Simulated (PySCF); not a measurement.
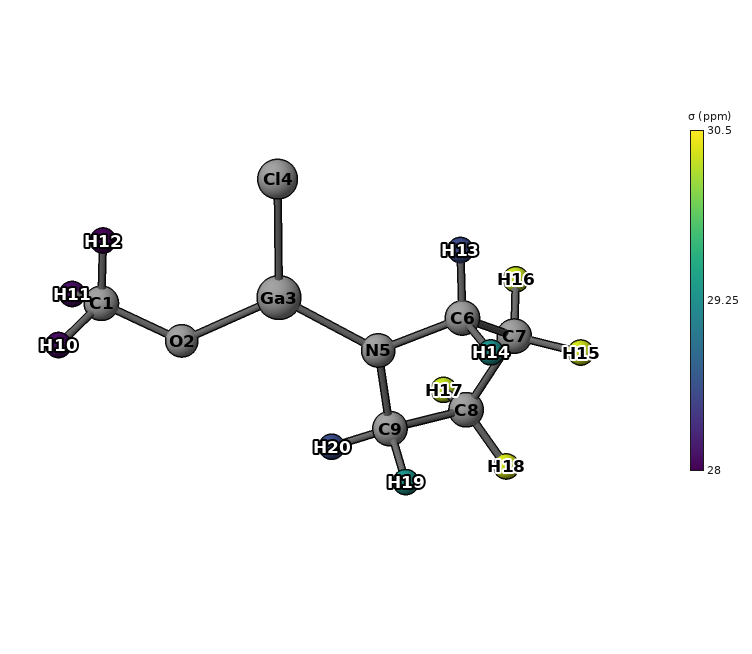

Atoms are coloured by their isotropic NMR shieldings (H only, the others grey). The computed structure is the end point of a PBE0-D3(BJ)/def2-SVP optimisation. No frequency run is at hand to confirm it as a minimum. Level of theory: GIAO HF/pcSseg-1 NMR shielding, non-relativistic, gas phase (PySCF 2.14.0).

**Which H atom is the most shielded (lowest chemical shift)?**

H15, H18 (30.32 ppm).

**Which H atom is the least shielded (highest chemical shift)?**

H12 (28.04 ppm).

**How wide is the range of H shifts?**

2.28 ppm.

Give the isotropic NMR shieldings of the H atoms atom by atom.

| atom | σ (ppm) |
| --- | --- |
| H10 | 28.09 |
| H11 | 28.11 |
| H12 | 28.04 |
| H13 | 28.57 |
| H14 | 29.26 |
| H15 | 30.32 |
| H16 | 30.29 |
| H17 | 30.27 |
| H18 | 30.32 |
| H19 | 29.30 |
| H20 | 28.59 |

Run time: the HF/pcSseg-1 NMR shielding run behind this (20 atoms in its input) took 32 s on one thread (processor not recorded).
